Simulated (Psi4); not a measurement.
**HF/3-21G run of P2H4 (SMILES PP)**

Aim: the energy change on altering one bond length of P2H4 at HF/3-21G, from 2 runs. 

Program for the calculation: Psi4 1.11.

2 further runs of the same task are left out: 2 set aside as unsound or not needed.

### Step 1. Starting point

The species is P2H4 (6 atoms), meant as a singlet with charge 0. As SMILES, `PP`. The coordinates come from a PBE0-D4/def2-TZVP relaxation. This is one conformer, not always the lowest.

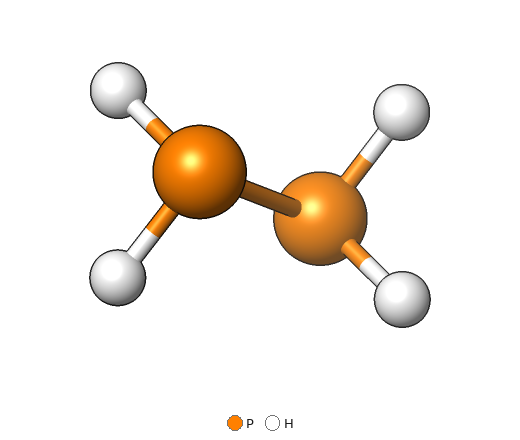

Viewed from a chosen angle; phosphorus orange, hydrogen white.

### Step 2. Energy and forces at HF/3-21G

The input, input.in:

```
memory 1.6 GB

molecule geom {
  0 1
  P      0.365100    -1.048800    -0.082300
  P     -0.365200     1.049100     0.078100
  H     -0.497000    -1.521600     0.945000
  H     -0.572100    -1.392900    -1.094900
  H      0.502800     1.524600    -0.942900
  H      0.566400     1.389600     1.097000
  symmetry c1
  no_reorient
  no_com
}

set puream true
set e_convergence 1e-09
set d_convergence 1e-08
set scf_type pk

result, w = gradient("hf/3-21G", return_wfn=True)
oeprop(w, "MULLIKEN_CHARGES", "QUADRUPOLE", "MAYER_INDICES")
```

Run with:

```console
$ psi4 -i input.in -o input.out -n 1
```

input.out:

```text
[...]
  Running in c1 symmetry.
[...]
  Nuclear repulsion =   88.619053933149516
[...]
  Multiplicity = 1
[...]
  Nalpha       = 17
  Nbeta        = 17
[...]
    Number of basis functions: 34
[...]
   @RHF iter   1:  -680.23971393201111   -4.01724e-01   4.96907e-03 ADIIS/DIIS
[...]
   @RHF iter   9:  -680.27012545632647   -4.54747e-13   1.94905e-09 DIIS
[...]
    Orbital Energies [Eh]
    ---------------------
    Doubly Occupied:
       1A    -79.399299     2A    -79.399290     3A     -7.474297
       4A     -7.473703     5A     -5.357783     6A     -5.357210
       7A     -5.357163     8A     -5.357073     9A     -5.354727
      10A     -5.354677    11A     -0.940230    12A     -0.804782
      13A     -0.561821    14A     -0.502482    15A     -0.463683
      16A     -0.454363    17A     -0.344129
[...]
  @RHF Final Energy:  -680.27012545632647
   => Energetics <=
    Nuclear Repulsion Energy =             88.6190539331495160
    One-Electron Energy =               -1117.8649348286251097
    Two-Electron Energy =                 348.9757554391492249
    Total Energy =                       -680.2701254563264683
[...]
  -Total Gradient:
     Atom            X                  Y                   Z
    ------   -----------------  -----------------  -----------------
       1       -0.000108437299     0.034389283855     0.002223945281
       2        0.000137185636    -0.034372603234    -0.002233099321
       3       -0.003241352182     0.003234506205    -0.002427813609
       4       -0.003054817630     0.002877436769     0.003040745565
       5        0.003225353855    -0.003238305869     0.002441524353
       6        0.003042067619    -0.002890317735    -0.003045302269
[...]
 Multipole Moments:
 ------------------------------------------------------------------------------------
     Multipole            Electronic (a.u.)      Nuclear  (a.u.)        Total (a.u.)
 ------------------------------------------------------------------------------------
 L = 1.  Multiply by 2.5417464519 to convert [e a0] to [Debye]
 Dipole X            :          0.0027549           -0.0026456            0.0001093
 Dipole Y            :         -0.0080362            0.0079368           -0.0000994
 Dipole Z            :          0.1132390           -0.1111159            0.0021231
 Magnitude           :                                                    0.0021282
 L = 2.  Multiply by 1.3450342976 to convert [e a0^2] to [Debye ang]
 Quadrupole XX       :        -44.1508704           18.3836988          -25.7671717
 Quadrupole XY       :         32.7323123          -29.9397054            2.7926070
[...]
  Mulliken Charges: (a.u.)
   Center  Symbol    Alpha    Beta     Spin     Total
       1     P     7.49299  7.49299  0.00000  0.01402
       2     P     7.49298  7.49298  0.00000  0.01403
       3     H     0.50353  0.50353  0.00000 -0.00705
       4     H     0.50348  0.50348  0.00000 -0.00696
       5     H     0.50348  0.50348  0.00000 -0.00697
       6     H     0.50353  0.50353  0.00000 -0.00706
   Total alpha = 17.00000, Total beta = 17.00000, Total charge =  0.00000
  Mayer Bond Indices:
[...]
```

It took 2.3 s on 1 thread of Intel Xeon Platinum 8223CL at 3.00GHz (Skylake/Cascade Lake), shared host; peak memory 0.17 GiB.

### Step 3. The distorted shape: a single-point energy at HF/3-21G

The input, h4p2.xyz:

```xyz
6
H4P2
P      0.505674    -0.997187     0.069583
P     -0.224626     1.100713     0.229983
H     -0.356426    -1.469987     1.096883
H     -0.572100    -1.392900    -1.094900
H      0.643374     1.576213    -0.791017
H      0.706974     1.441213     1.248883
```

The input, run.py:

```python
import numpy as np
from ase.calculators.psi4 import Psi4
from ase.io import read

a = read('h4p2.xyz')
calc = Psi4(atoms=a, method='scf', basis='3-21G', memory='1600MB', num_threads=1, charge=0, multiplicity=1, label='calc')
calc.psi4.set_options({'puream': True, 'e_convergence': 1e-09, 'd_convergence': 1e-08, 'scf_type': 'pk'})
a.calc = calc

print(f'energy: {a.get_potential_energy():.6f} eV')
```

Run with:

```console
$ python run.py
```

calc.dat:

```text
=> Loading Basis Set <=

    Name: 3-21G
    Role: ORBITAL
    Keyword: BASIS

         ---------------------------------------------------------
                                   SCF
                              RHF Reference
                        1 Threads,   1525 MiB Core
         ---------------------------------------------------------

  ==> Geometry <==

    Molecular point group: c1
    Full point group: C1

    Geometry (in Angstrom), charge = 0, multiplicity = 1:

       Center              X                  Y                   Z               Mass
    ------------   -----------------  -----------------  -----------------  -----------------
         P            0.367292682148    -1.048147865124    -0.078072455355    30.973761998420
         P           -0.363007317852     1.049752134876     0.082327544645    30.973761998420
         H           -0.494807317852    -1.520947865124     0.949227544645     1.007825032230
         H           -0.710481317852    -1.443860865124    -1.242555455355     1.007825032230
         H            0.504992682148     1.525252134876    -0.938672455355     1.007825032230
         H            0.568592682148     1.390252134876     1.101227544645     1.007825032230

  Running in c1 symmetry.

  Rotational constants: A =      1.99272  B =      0.19426  C =      0.19227 [cm^-1]
  Rotational constants: A =  59740.15398  B =   5823.88910  C =   5764.06868 [MHz]
  Nuclear repulsion =   87.728825420751221

  Charge       = 0
  Multiplicity = 1
  Electrons    = 34
  Nalpha       = 17
  Nbeta        = 17

  ==> Algorithm <==

  SCF Algorithm Type is PK.
  DIIS enabled.
  MOM disabled.
  Fractional occupation disabled.
  Guess Type is SAD.
  Energy threshold   = 1.00e-09
  Density threshold  = 1.00e-08
  Integral threshold = 1.00e-12

  ==> Primary Basis <==

  Basis Set: 3-21G
    Blend: 3-21G
    Number of shells: 22
    Number of basis functions: 34
    Number of Cartesian functions: 34
    Spherical Harmonics?: true
    Max angular momentum: 1

  ==> Integral Setup <==

  Using in-core PK algorithm.
   Calculation information:
      Number of atoms:                   6
      Number of AO shells:              22
      Number of primitives:             42
      Number of atomic orbitals:        34
      Number of basis functions:        34

      Integral cutoff                 1.00e-12
      Number of threads:                 1

  Performing in-core PK
  Using 354620 doubles for integral storage.
  We computed 29942 shell quartets total.
  Whereas there are 32131 unique shell quartets.

  ==> DiskJK: Disk-Based J/K Matrices <==

    J tasked:                  Yes
    K tasked:                  Yes
    wK tasked:                  No
    Memory [MiB]:             1144
    Schwarz Cutoff:          1E-12

  Minimum eigenvalue in the overlap matrix is 1.3099361102E-02.
  Reciprocal condition number of the overlap matrix is 3.5752697718E-03.
    Using symmetric orthogonalization.

  ==> Pre-Iterations <==

  SCF Guess: Superposition of Atomic Densities via on-the-fly atomic UHF (no occupation information).

   -------------------------
    Irrep   Nso     Nmo
   -------------------------
     A         34      34
   -------------------------
    Total      34      34
   -------------------------

  ==> Iterations <==

                        Total Energy        Delta E     RMS |[F,P]|

   @RHF iter SAD:  -679.72816019108359   -6.79728e+02   0.00000e+00
   @RHF iter   1:  -680.22730645732736   -4.99146e-01   4.88077e-03 ADIIS/DIIS
   @RHF iter   2:  -680.25631280466723   -2.90063e-02   1.13330e-03 ADIIS/DIIS
   @RHF iter   3:  -680.25784105658875   -1.52825e-03   2.91088e-04 ADIIS/DIIS
   @RHF iter   4:  -680.25799099477047   -1.49938e-04   6.48814e-05 DIIS
   @RHF iter   5:  -680.25799833886947   -7.34410e-06   1.04407e-05 DIIS
   @RHF iter   6:  -680.25799850571059   -1.66841e-07   3.33730e-06 DIIS
   @RHF iter   7:  -680.25799852888872   -2.31781e-08   6.65709e-07 DIIS
   @RHF iter   8:  -680.25799853008948   -1.20076e-09   1.13564e-07 DIIS
   @RHF iter   9:  -680.25799853012632   -3.68345e-11   1.32998e-08 DIIS
   @RHF iter  10:  -680.25799853012722   -9.09495e-13   2.96559e-09 DIIS
  Energy and wave function converged.

  ==> Post-Iterations <==

    Orbital Energies [Eh]
    ---------------------

    Doubly Occupied:

       1A    -79.414300     2A    -79.401040     3A     -7.484938
       4A     -7.475803     5A     -5.368484     6A     -5.367661
       7A     -5.365478     8A     -5.359243     9A     -5.358887
      10A     -5.356477    11A     -0.934948    12A     -0.793022
      13A     -0.553953    14A     -0.491389    15A     -0.458778
      16A     -0.452665    17A     -0.345670

    Virtual:

      18A      0.116192    19A      0.134690    20A      0.167027
      21A      0.193771    22A      0.241784    23A      0.576604
      24A      0.596288    25A      0.617711    26A      0.635827
      27A      0.646663    28A      0.653778    29A      0.812439
      30A      0.900227    31A      1.203196    32A      1.226943
      33A      1.242565    34A      1.295065

    Final Occupation by Irrep:
              A
    DOCC [    17 ]
    NA   [    17 ]
    NB   [    17 ]

  @RHF Final Energy:  -680.25799853012722

   => Energetics <=

    Nuclear Repulsion Energy =             87.7288254207512210
    One-Electron Energy =               -1116.0081759818986029
    Two-Electron Energy =                 348.0213520310201147
    Total Energy =                       -680.2579985301272245

Computation Completed

Properties will be evaluated at   0.000000,   0.000000,   0.000000 [a0]

Properties computed using the SCF density matrix

 Multipole Moments:

 ------------------------------------------------------------------------------------
     Multipole            Electronic (a.u.)      Nuclear  (a.u.)        Total (a.u.)
 ------------------------------------------------------------------------------------

 L = 1.  Multiply by 2.5417464519 to convert [e a0] to [Debye]
 Dipole X            :          0.1852721           -0.1274106            0.0578614
 Dipole Y            :          0.0889188           -0.0476975            0.0412214
 Dipole Z            :          0.2103270           -0.1265105            0.0838164
 Magnitude           :                                                    0.1098742

 ------------------------------------------------------------------------------------

	total time  =          0 seconds =       0.00 minutes
```

Standard output:

```text
energy: -18510.762994 eV
```

It took 2.1 s on 1 thread of Intel Xeon Platinum 8223CL at 3.00GHz (Skylake/Cascade Lake), shared host; peak memory 0.19 GiB.

### Step 4. Outcome

At HF/3-21G:

| quantity | value |
| --- | --- |
| first shape: total energy | -680.27013 Eh |
| first shape: dipole moment | 0.01 D |
| first shape: HOMO energy | -9.36 eV |
| first shape: LUMO energy | 3.19 eV |
| first shape: HOMO–LUMO gap | 12.56 eV |
| first shape: largest force on an atom | 1.772 eV/Å |
| distorted shape: total energy | -680.25800 Eh |
| distorted shape: dipole moment | 0.28 D |
| distorted shape: HOMO energy | -9.41 eV |
| distorted shape: LUMO energy | 3.16 eV |
| distorted shape: HOMO–LUMO gap | 12.57 eV |
| energy change with the P1–H4 bond stretched from 1.422 to 1.635 Å | 0.330 eV |

In words: With the P1–H4 bond stretched from 1.422 to 1.635 Å the energy rises by 0.33 eV (31.8 kJ/mol). The first shape isn't relaxed at this level, so the change isn't measured from a minimum. The largest force (first shape) is 1.77 eV/Å: the shape isn't a stationary point for this species at this level.
